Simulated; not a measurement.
**Run report: ZrSe₂, single-point calculation**

System: ZrSe₂ (slab, 3 atoms in the cell).
Method: DFT PBE+D3(BJ), scalar-relativistic, plane waves, PAW, PAW set soft_1, no spin polarisation.

Figures and captions count atoms from 1; the log counts them from 0 in places.

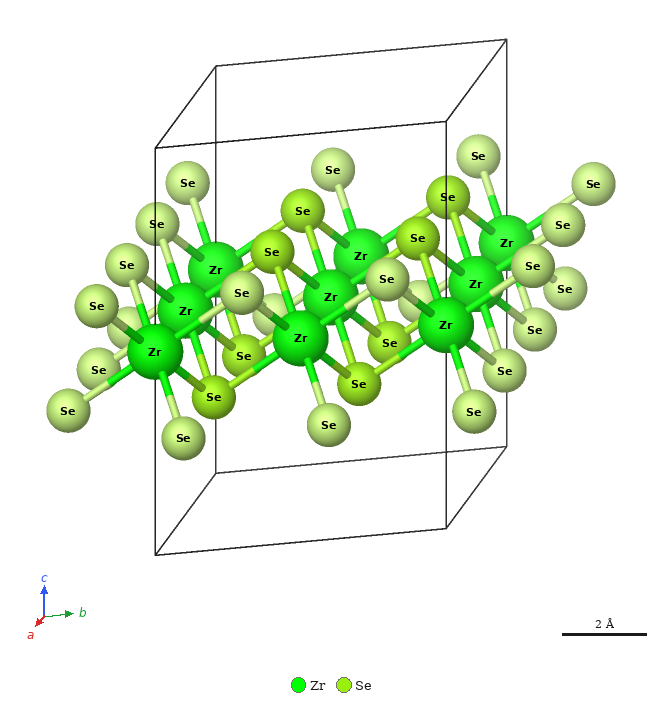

Figure 1. The structure (ball-and-stick view of the 2 × 2 repeat of the cell, with the vacuum cut short, seen slightly off an axis; neighbours outside the cell are drawn fainter). An atom can appear more than once, as a periodic image. Near neighbours in the periodic cell (some may lie outside the picture): Zr has 6 Se at 2.66 Å; Se has 3 Zr at 2.66 Å.

**Input**
```yaml
crystal:
  lattice:
    - [3.6923460357, 0.0, 0.0]
    - [-1.8461730179, 3.1976654665, 0.0]
    - [0.0, 0.0, 24.4017234008]
  atoms:
    - { symbol: Zr, position: [0.0, 0.0, 0.2497283839] }
    - { symbol: Se, position: [0.3333333333, 0.6666666667, 0.3150435637] }
    - { symbol: Se, position: [0.6666666667, 0.3333333333, 0.1844132042] }
basis:
  ecutwfc: 420
kpoints:
  mp_grid: { grid: [9, 9, 1] }
hamiltonian:
  xc: pbe
  pseudopotentials: { kind: paw, paw: { folder: soft_1 } }
  dispersion: d3bj
scf:
  occupations: { method: gaussian, width: 0.1 }
output:
  forces: true
  eigenvalues: true
efield:
  axis: 3
  dipole_correction: true
  ramp_width: 0.04
```

Launched with:
```bash
dft run input.yaml --threads 1 --pin off --max-ram 3072MiB --backend cpu --events-out ev --progress --plain --runs-dir out
```

**What the program printed**
```
Engine: dft, aarch64-unknown-linux-gnu
Pseudopotentials: kind: paw
Pseudopotential: Zr, paw, valence charge 12, recommended cutoff 420 eV (normal), [file]
Pseudopotential: Se, paw, valence charge 16, recommended cutoff 420 eV (normal), [file]
Functional definition: PBE
  parameter kappa = 0.804
  parameter beta = 0.06672455060314922
  exchange = pbe_x(kappa = kappa, mu = beta*pi^2/3)
  correlation = pbe_c(beta = beta)
Crystal: 3 atoms, lattice volume = 288.108 Å³
Basis set: ecut = 420 eV, 5649 PW (Γ), exchange–correlation on 50×50×360 points (8 copies of the dense FFT grid, shifted against one another)
Bands: 27, of which v1, the nominal top of the filled ones, is band 22 counted from 1 (21 counted from 0)
Symmetry: 6 space group operations
k-points: 12 of 81 (time reversal used)
Non-local potential: Zr, projectors of the file, l = 0: 3, l = 1: 2, l = 2: 2, l = 3: 1
Non-local potential: Se, projectors of the file, l = 0: 2, l = 1: 2, l = 2: 3, l = 3: 1
PAW form: soft (Blöchl's): semilocal exchange-correlation on the pseudo side does not see the compensation charge
PAW one-centre angular grid: Zr, 590 points (default); XC on 64 Gauss nodes
PAW one-centre angular grid: Se, 590 points (default); XC on 64 Gauss nodes
Initial density: superposition of atomic densities (neutral atoms: chi_scale 0, normalization atom)
Initial wavefunctions: pseudopotential atomic-orbital guess
Functional: x = pbe(κ = 0.804, μ = 0.2195149727645171), c = pbe(β = 0.06672455060314922)
SCF iter   1: F=—  HF=-15127.346148 eV  |F-HF|=—  |Δ(HF+E_count)|=         —  Δρ=1.89e-2  dr2=1.57e0  ethr=3.10e-3  p=-0.000 e·Å  D=-1.21e-7 V/Å  ΔV_dip=0.00 eV  dr2_dipole=6.70e-9  V_vac-E_F(+/−)=6.62/6.62 eV  ⟨swp⟩=8.1  Hψ=1525  notcnv=0
efield: sawtooth ramp at fractional position 0.7297 (placed from the atoms, in the widest stretch of the axis that holds none; the zero of the levels goes with the place), width 0.0400; the density the first Hamiltonian is built on has a dipole p = -0.000 e·Å; the dipole correction subtracts the counter field D = -1.21e-7 V/Å, which shifts the + side's vacuum level by +0.00 eV against the − side's; the planar-averaged density in the ramp window peaks in size at 5.5e-6 e/Å³
preconditioner: auto → Resta (q_TF=auto, 1.995 Å⁻¹)  ε∞=2.1  [insulator: Δε(μ)=0.773 eV  Ē_g=8.490 eV  σ=0.100 eV  W_gap=1.00  n_scr=32 (ndim 8)  ℏωp=8.8 eV  f_vac=0.714  D(μ)=0.00/eV (n_scr^D=0)  ε∞_Penn≈2.1  vacuum switching on, ρ_ref=5.2e-3 e/Å³]
SCF iter   2: F=—  HF=-15126.921984 eV  |F-HF|=—  |Δ(HF+E_count)|=   4.24e-1  Δρ=7.88e-3  dr2=2.49e-1  ethr=3.10e-3  p=-0.000 e·Å  D=-2.24e-5 V/Å  ΔV_dip=0.00 eV  dr2_dipole=1.47e-7  V_vac-E_F(+/−)=5.98/5.97 eV  ⟨swp⟩=3.0  Hψ=570  notcnv=0  defer=11
preconditioner: auto → LDOS  [insulator: Δε(μ)=0.221 eV  Ē_g=8.004 eV  σ=0.100 eV  W_gap=0.87  n_scr=32 (ndim 8)  ℏωp=8.8 eV  f_vac=0.716  D(μ)=0.28/eV (n_scr^D=2)  ε∞_Penn≈2.2  β→1.0]
SCF iter   3: F=—  HF=-15126.975414 eV  |F-HF|=—  |Δ(HF+E_count)|=   5.34e-2  Δρ=5.57e-3  dr2=4.85e-1  ethr=5.67e-4  p=0.000 e·Å  D=1.77e-4 V/Å  ΔV_dip=-0.00 eV  dr2_dipole=1.90e-6  V_vac-E_F(+/−)=4.85/4.86 eV  ⟨swp⟩=4.4  Hψ=748  notcnv=0  defer=11
SCF iter   4: F=—  HF=-15126.890653 eV  |F-HF|=—  |Δ(HF+E_count)|=   8.48e-2  Δρ=1.61e-3  dr2=1.90e-2  ethr=5.67e-4  p=-0.000 e·Å  D=-9.49e-5 V/Å  ΔV_dip=0.00 eV  dr2_dipole=6.25e-7  V_vac-E_F(+/−)=5.41/5.41 eV  ⟨swp⟩=3.0  Hψ=512  notcnv=0  defer=10
SCF iter   5: F=—  HF=-15126.888363 eV  |F-HF|=—  |Δ(HF+E_count)|=   2.29e-3  Δρ=3.12e-4  dr2=1.76e-4  ethr=4.31e-5  p=0.000 e·Å  D=8.13e-5 V/Å  ΔV_dip=-0.00 eV  dr2_dipole=4.20e-7  V_vac-E_F(+/−)=5.28/5.28 eV  ⟨swp⟩=2.0  Hψ=439  notcnv=0  defer=10
SCF iter   6: F=—  HF=-15126.888400 eV  |F-HF|=—  |Δ(HF+E_count)|=   3.73e-5  Δρ=7.62e-5  dr2=1.01e-5  ethr=4.01e-7  p=-0.000 e·Å  D=-1.07e-4 V/Å  ΔV_dip=0.00 eV  dr2_dipole=7.54e-7  V_vac-E_F(+/−)=5.27/5.27 eV  ⟨swp⟩=2.0  Hψ=578  notcnv=0  defer=10
SCF iter   7: F=—  HF=-15126.888344 eV  |F-HF|=—  |Δ(HF+E_count)|=   5.63e-5  Δρ=2.26e-5  dr2=1.39e-5  ethr=2.29e-8  p=0.000 e·Å  D=2.32e-4 V/Å  ΔV_dip=-0.01 eV  dr2_dipole=3.51e-6  V_vac-E_F(+/−)=5.26/5.27 eV  ⟨swp⟩=2.0  Hψ=415  notcnv=0  defer=10
SCF iter   8: F=-15126.888342 eV  HF=-15126.888342 eV  |F-HF|=9.16e-8  |Δ(HF+E_count)|=   1.35e-6  Δρ=5.26e-6  dr2=7.81e-8  ethr=2.27e-10  p=-0.000 e·Å  D=-1.19e-5 V/Å  ΔV_dip=0.00 eV  dr2_dipole=9.10e-9  V_vac-E_F(+/−)=5.27/5.27 eV  ⟨swp⟩=12.2  Hψ=1740  notcnv=0
SCF 1 converged in 8 iterations: F = -15126.888342 eV  dr2 = 7.81e-8
  greatest PAW one-centre occupation: 1.000 electrons in one spin orbital (limit 2), on the Se atom at site 1 (counted from 0), in its partial waves of l = 2
```

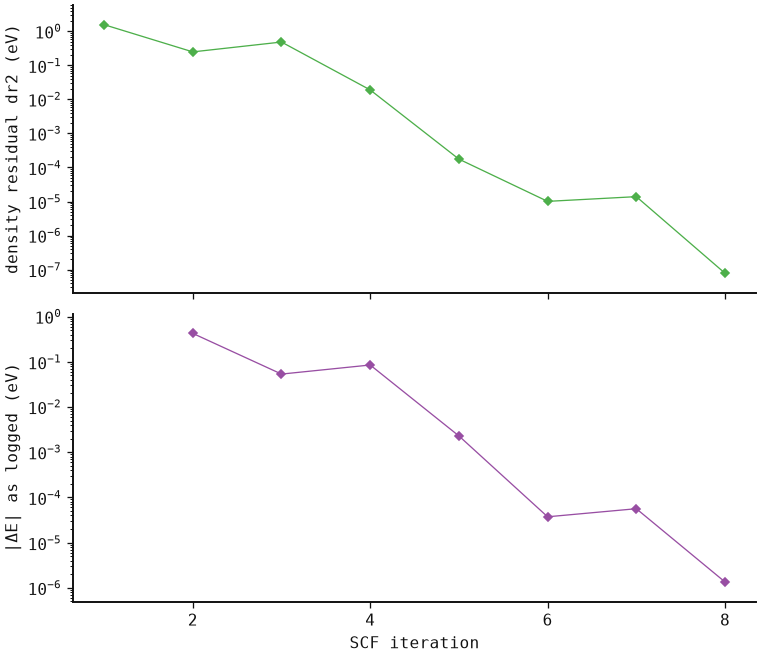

Figure 2. Convergence of the self-consistent field: density residual dr2 and size of the energy change against the SCF iteration. The residual falls almost steadily, with no more than small rises.

```
SCF converged after 8 iterations
Free energy (F): -15126.888342 eV
Harris-Foulkes:  -15126.888342 eV  (|F-HF|=9.16e-8)
Internal energy: -15126.887431 eV  (E = F + TS)
E sigma→0 (E₀):  -15126.887887 eV
Entropy (-TS):   -0.000911 eV (-0.304 meV/atom)
Fermi energy:    -1.546941 eV
Dipole field:    D = 0.000095 V/Å  (p = 0.000151 e·Å, saw-weighted, corrected)
Work function:   Φ+ = 5.2661 eV   Φ− = 5.2684 eV
Levels:          The Fermi level and band energies are counted from a zero that moves with the ramp; work functions are not
--- Per-component energies (eV) ---
  E_band       = -1356.921178
  E_kinetic    = 539.463930
  E_local      = -44082.552953  (includes V_loc(G=0)·N_el)
  E_nonlocal   = -636.183660
  E_hartree    = 21828.788737
  E_xc         = -326.675122
  E_vxc        = -365.768829  (∫ρ·V_xc dr)
  E_paw        = -7223.258416  (= ΣΔE_a)
  E_vpaw       = -469.441680  (= ΣTr[D̂ρ^β])
  E_aug_tail   = -0.000773  (compensation charges beyond the density's cutoff)
  E_efield     = 0.000000  (sawtooth field / dipole correction)
  E_vefield    = 0.000000  (∫n·V_field dr)
  E_ewald      = 14774.379324
  E_disp       = -0.848499  (pairwise vdW)
  E_smearing   = -0.000911  (= −TS)
  E_closure    = 0.000000  (closes the sum)
  Σ components = -15126.888342   (vs F -15126.888342, Δ=0.00e0)
--- Forces (eV/Å), atoms counted from 1 ---
  atom   1  Zr    -0.00000000    -0.00000000     0.00011220
  atom   2  Se    -0.00000000    -0.00000000     0.30041363
  atom   3  Se     0.00000000     0.00000000    -0.30059138
  max |Σ_I F_I| component: 6.56e-5 eV/Å
--- Band table (eV; the first three rows and the last of 12) ---
  k-point 0: bands = ["-51.0497", "-48.6425", "-48.6425", "-48.6422", "-48.6422", "-48.6349", "-48.6349", "-48.6348", "-48.6346", "-48.6346", "-48.6346", "-29.1273", "-28.9873", "-28.9873", "-14.9289", "-13.9936", "-6.0621", "-4.2545", "-4.2545", "-3.0868", "-1.6575", "-1.6575", "-0.5949", "-0.5949", "-0.1359", "2.8217", "2.8844"]
  k-point 1: bands = ["-51.0480", "-48.6425", "-48.6423", "-48.6422", "-48.6420", "-48.6349", "-48.6348", "-48.6348", "-48.6346", "-48.6345", "-48.6345", "-29.1203", "-29.0163", "-28.9935", "-14.8080", "-13.9852", "-5.8924", "-4.6575", "-4.1940", "-2.7453", "-2.6554", "-2.1001", "-0.5605", "-0.1116", "0.1671", "2.2170", "2.8041"]
  k-point 2: bands = ["-51.0437", "-48.6424", "-48.6424", "-48.6420", "-48.6409", "-48.6350", "-48.6347", "-48.6346", "-48.6346", "-48.6343", "-48.6343", "-29.1039", "-29.0875", "-29.0090", "-14.4915", "-13.9575", "-5.4910", "-5.1215", "-4.1221", "-4.0999", "-2.6081", "-2.6039", "-0.8782", "0.4902", "0.6356", "1.9574", "2.7895"]
  k-point 11: bands = ["-51.0333", "-48.6424", "-48.6423", "-48.6421", "-48.6382", "-48.6346", "-48.6345", "-48.6345", "-48.6342", "-48.6341", "-48.6340", "-29.1536", "-29.1536", "-29.0590", "-13.7476", "-13.7475", "-5.3983", "-5.3982", "-5.3396", "-4.0186", "-4.0185", "-3.8700", "0.2994", "0.7435", "0.7435", "2.8597", "2.8598"]
```

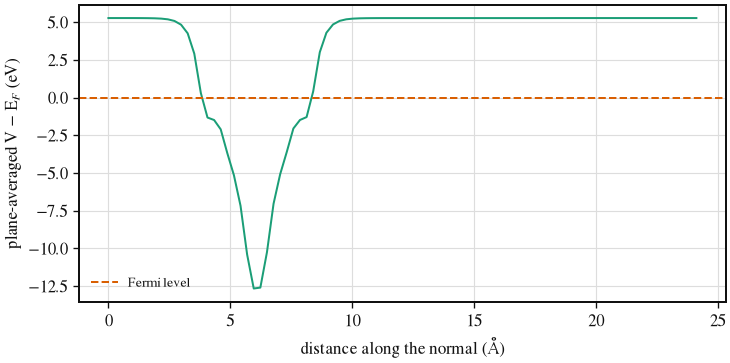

Figure 3. Plane average of the electrostatic potential energy of an electron across the cell, from the Fermi level. The vacuum level lies 5.27 eV above the Fermi level.

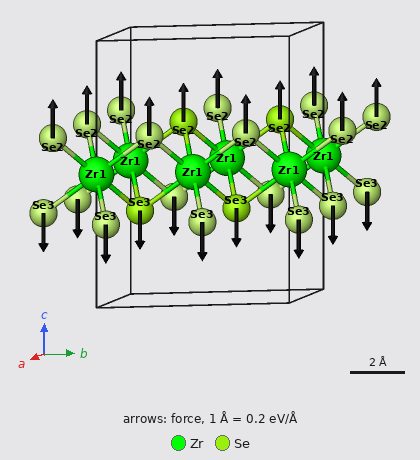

Figure 4. Forces on the atoms as black arrows (ball-and-stick view of the 1 × 2 repeat of the cell, with the vacuum cut short, seen slightly off an axis; neighbours outside the cell are drawn fainter; atoms are numbered from 1 in the order of the input). The largest act on Se2, Se3 (0.30 eV/Å). The geometry is not a stationary point of this energy.

**Key numbers**

| quantity | value |
| --- | --- |
| outcome | converged |
| electrons treated | 44 |
| free energy | −15126.8883 eV |
| work function, top face | 5.27 eV |
| work function, bottom face | 5.27 eV |
| Fermi energy | −1.547 eV |
| gap on the k-point mesh | 0.26 eV |
| work function (upper face) | 5.27 eV |
| largest force (length of the vector) | 0.301 eV/Å |
| hardware | 1 thread of Arm Neoverse N1, 24 GiB of memory available, shared host |
| wall time | 14 s |
| peak memory | 0.43 GiB |
